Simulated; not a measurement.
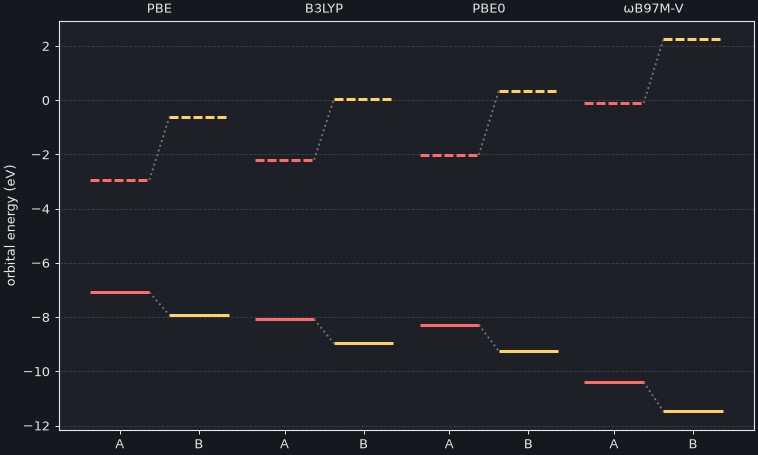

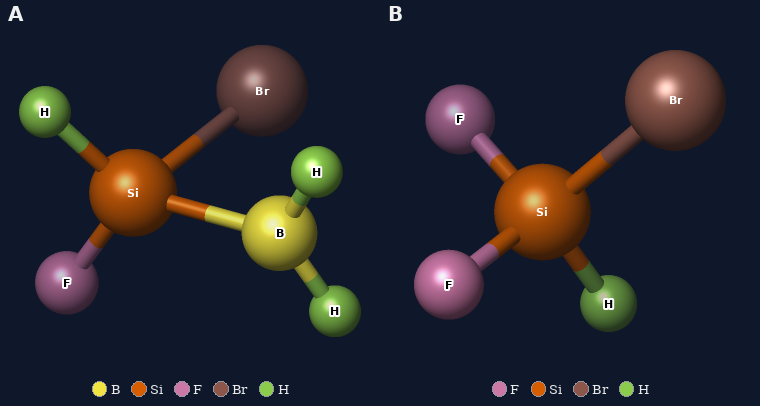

One change: A, BSiH₃BrF (SMILES B[Si@H](F)Br), becomes B, SiHBrF₂ (SMILES F[SiH](F)Br). BH₂ on Si is replaced by F. HOMO (solid) and LUMO (dashed) computed in def2-TZVPP at PBE0-D4/def2-TZVP geometries, both minima by their frequencies, gas phase. Empty levels above zero depend strongly on the basis.

Q: What does the change do to HOMO and LUMO?

A: PBE: the HOMO falls by 0.84 eV, the LUMO rises by 2.30 eV, and the separation goes from 4.15 to 7.29 eV. B3LYP: the HOMO falls by 0.88 eV, the LUMO rises by 2.24 eV, and the separation goes from 5.89 to 9.01 eV. PBE0: the HOMO falls by 0.97 eV, the LUMO rises by 2.34 eV, and the separation goes from 6.28 to 9.58 eV. ωB97M-V: the HOMO falls by 1.09 eV, the LUMO rises by 2.35 eV, and the separation goes from 10.28 to 13.72 eV.

Q: Do the functionals agree on the effect?

A: They agree on the direction for both levels; the HOMO shift lies between −1.09 and −0.84 eV and the LUMO shift between 2.24 and 2.35 eV, while the separations themselves differ by up to 6.4 eV between functionals.
